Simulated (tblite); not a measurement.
# C5H11NOSi2: the cost of one run

The runs use tblite 0.8.0 and PySCF 2.14.0, with density-fitted response routines of our own; the level of theory stands in each step. All values are computed, except where a source is named. Atoms are numbered from 0 throughout.

## Step 1: The molecule as given

20 atoms, charge 0, multiplicity 1; geometry from: force field or distance geometry start.

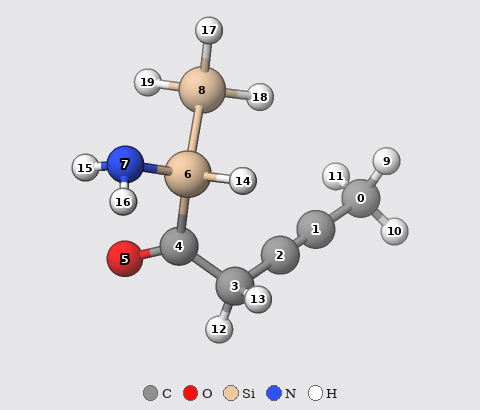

As it starts; carbon grey, oxygen red, silicon light orange, nitrogen blue, hydrogen white, atoms numbered; sticks join atoms by distance.

## Step 2: Relaxing the molecule with GFN2-xTB

Job settings and geometry (Å):

```
{"job": {"kind": "relax", "xc": "GFN2-xTB", "basis": "xTB"}, "charge": 0, "multiplicity": 1}
C      3.153300     1.023900     1.356000
C      2.356000     0.142900     0.487400
C      1.723100    -0.588300    -0.207700
C      0.925000    -1.463600    -1.083800
C     -0.367800    -0.842100    -1.515000
O     -0.632500    -0.534600    -2.684200
Si    -1.754400    -0.573100    -0.259900
N     -3.302000    -0.892100    -0.929200
Si    -1.530000     1.596800     0.529600
H      2.701300     1.084800     2.361700
H      4.169100     0.662500     1.455500
H      3.176000     2.035100     0.942800
H      1.499900    -1.719500    -1.961900
H      0.710300    -2.419400    -0.573700
H     -1.628300    -1.540300     0.860900
H     -3.377300    -0.381400    -1.801700
H     -3.352800    -1.873700    -1.202200
H     -2.601400     1.900800     1.523200
H     -0.227900     1.807000     1.214800
H     -1.644700     2.585000    -0.576700
```

On the command line:

```
$ OMP_NUM_THREADS=1 python probes_run.py task.json out
```

This one command runs all jobs of the session in turn.

**Question.** How long does this first job take on 1 thread of Arm Neoverse N1, shared host, and how much memory does it need?

About 3.1 s, with a peak of 0.18 GiB.
